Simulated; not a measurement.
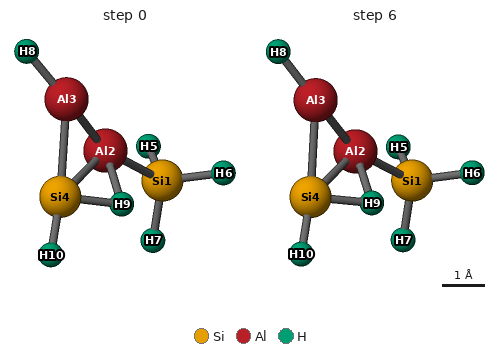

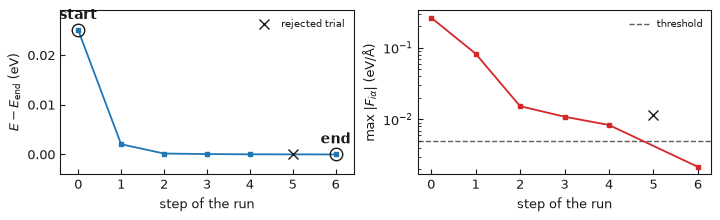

First and last geometry of a relaxation of Al2Si2H6, with the history of the run. A ball-and-stick model, seen from a free direction.

The start comes from PBE-D4/def2-SVP.

Computed with RKS PBE0-D4/def2-TZVP. Set-up: force threshold 0.005 eV/Å; at most 150 steps.

**Did the run converge, and what did it change?**

It converged. The atom that moves furthest after the best rigid fit is H8 (0.039 Å). Largest moves by element: H 0.039 Å, Al 0.037 Å, Si 0.027 Å. Some distances before and after: Al2–Si4 2.472 → 2.439 Å, Al2–H9 1.901 → 1.876 Å, Si4–H9 1.602 → 1.581 Å, Si4–H10 1.520 → 1.499 Å. Among the angles between lasting bonds that change: Si4–Al3–H8 133.5° → 135.8°. Over 5 accepted moves (6 points after the start) the energy falls by 0.025 eV. The largest force component goes from 0.26 to 0.0022 eV/Å. The line search rejected the trial step at point 5 of the run, counted from 0.

Time and hardware: a run of the PBE0-D4/def2-TZVP relaxation behind this (10 atoms in its input) took 27 s (wall time) on 2 threads of AMD EPYC 9R14. Launch command: `dft run in.yaml --threads 2 --pin off --events-out ev --progress --plain --max-ram 4352MiB`. The host was shared, and the program was a development build.
